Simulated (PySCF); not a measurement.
## Electronic structure of C3H5BF2O2 (SMILES FB(F)[C@H]1COCO1) in real space

```yaml
atoms:
  - { symbol: F, position_ang: [2.7855, -0.6888, 0.1519] }
  - { symbol: B, position_ang: [1.7571, -0.0929, -0.4126] }
  - { symbol: F, position_ang: [2.0413, 1.0405, -1.0040] }
  - { symbol: C, position_ang: [0.2864, -0.7116, -0.3193] }
  - { symbol: C, position_ang: [-0.3644, -0.4405, 1.0816] }
  - { symbol: O, position_ang: [-1.5111, 0.3234, 0.7906] }
  - { symbol: C, position_ang: [-1.3097, 0.8599, -0.4873] }
  - { symbol: O, position_ang: [-0.6463, -0.1205, -1.2240] }
  - { symbol: H, position_ang: [0.2922, -1.7854, -0.5358] }
  - { symbol: H, position_ang: [0.3184, 0.1181, 1.7352] }
  - { symbol: H, position_ang: [-0.6788, -1.3564, 1.5829] }
  - { symbol: H, position_ang: [-2.2746, 1.0714, -0.9508] }
  - { symbol: H, position_ang: [-0.7002, 1.7834, -0.4261] }
```

Geometry: GFN2-xTB.

The calculation used PBE0/pcSseg-1, SCF density, gas phase, non-relativistic in PySCF.

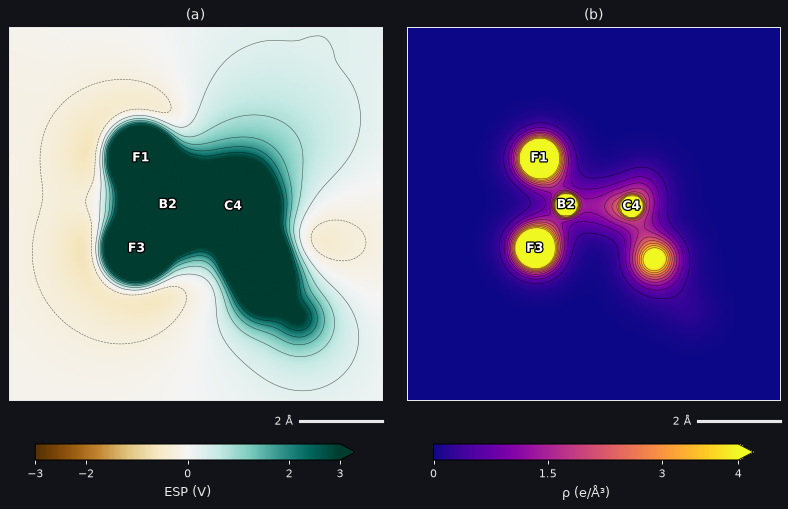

Figure 1. (a) electrostatic potential; (b) electron density on the plane of atoms F3, B2 and C4.

Q: Describe what can be read from this map.

A:
- The plane passes through F, B and C nuclei.
- B–F (1.31 Å): ρ at the midpoint is about 2.3 e/Å³.
- C–B (1.60 Å): ρ at the midpoint is about 1.4 e/Å³.
- In this plane, outside the dense part of the molecule, the potential is most negative (−0.7 V) near F3.

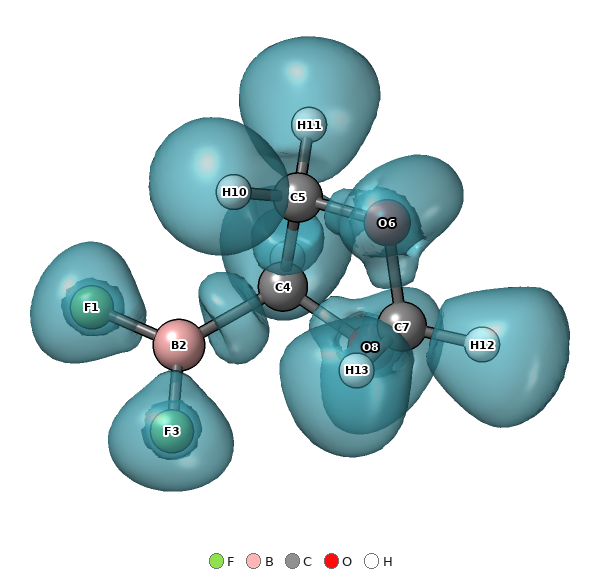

Figure 2. Isosurface of the electron localisation function at 0.75 (cyan), seen at a tilt. Core shells and regions of very low density are left out.

Q: Where are the electrons localised?

A: The ELF exceeds this value in one region between bonded B–C atoms (shared pairs), one region between bonded C–C atoms (shared pairs), five regions around hydrogen nuclei, two regions on F in which the atom's valence shell and bonds are merged and two regions on O in which the atom's valence shell and bonds are merged. Profiles from the grid: B–F (1.31 Å): the ELF peaks at about 0.85 between the atoms: a polar covalent bond. C–O (1.39 Å): the ELF peaks at about 0.90 between the atoms: a shared but strongly polarised pair.

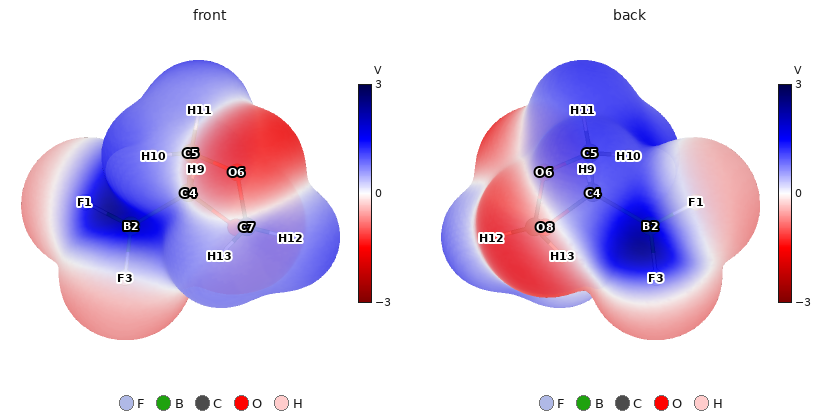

Figure 3. The molecular electrostatic potential painted on the density surface at 0.002 e/bohr³, seen from the front and from behind; red is negative and blue positive.

Q: Describe the electrostatic potential map.

A: The most negative region (about −1.3 V) lies over O6 and O8, the most positive (about +2.3 V) over B2.

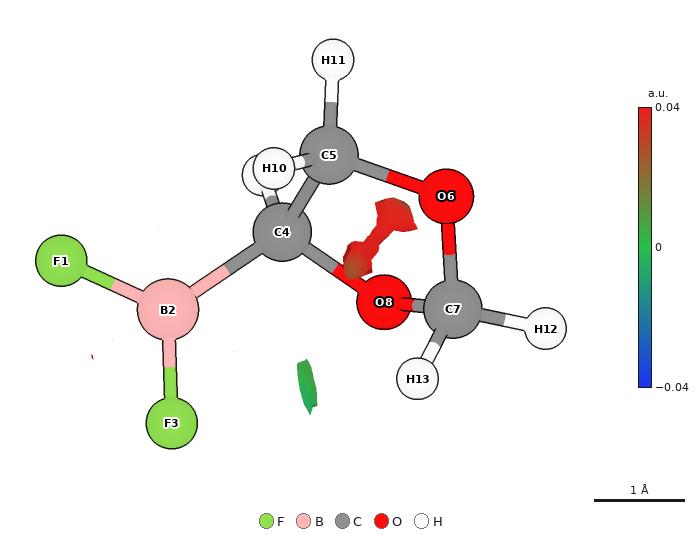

Figure 4. Non-covalent interaction (NCI) plot: the surface where the reduced density gradient is 0.6, for densities under 0.05 a.u., coloured by sign(λ₂)ρ; seen across its widest extent.

Q: Which non-covalent interactions does the plot reveal?

A:
- Between H13 and C7 on one side and F3 and B2 on the other: a weak contact (green)
- Inside the ring or cage of C4, C5, O6, C7 and O8: steric crowding (red)

Run time: the PBE0/pcSseg-1 NMR shielding run behind this (13 atoms in its input) took 44 s (wall time) on one thread of Arm Neoverse N1, with a peak memory of 0.73 GiB. The host was shared with other jobs.
